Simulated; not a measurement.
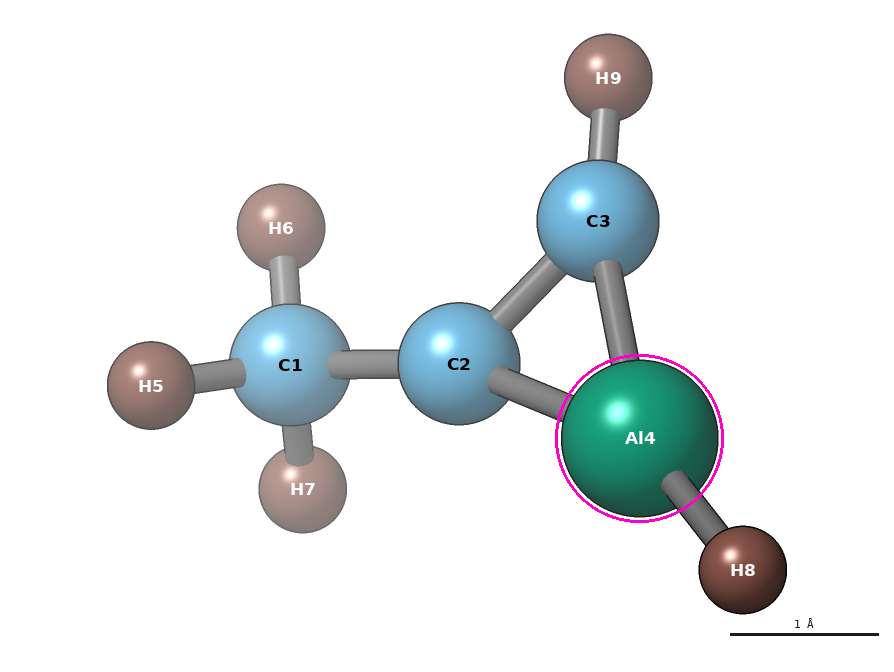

Orthographic view. Depth is shown by fading: the farther an atom, the more it takes the colour of the background. The geometry was computed by an optimisation with PBE0-D4/def2-TZVP. No frequency run is at hand to confirm it as a minimum.

Question: Name the neighbours of the circled atom.

Answer: The circled atom is Al4; it is bonded to C2, C3, H8.

Question: Of C1 and C2, which is nearer the viewer?

Answer: C2; the bond to C1 points away from the viewer, so it looks shorter than its 1.48 Å.

Question: What is the shortest path along bonds from the circled atom to H7?

Answer: Al4–C2–C1–H7, 3 bonds; through space the two are 3.75 Å apart.

Question: Which atom is nearest the viewer?

Answer: H8, 2.5 Å in front of the mean position.

Time and hardware: a run of the PBE0-D4/def2-TZVP calculation behind this (9 atoms in its input) took 16 s (wall time) on 2 threads of Intel Xeon Platinum 8488C. The host was shared with other jobs. The program was a development build.
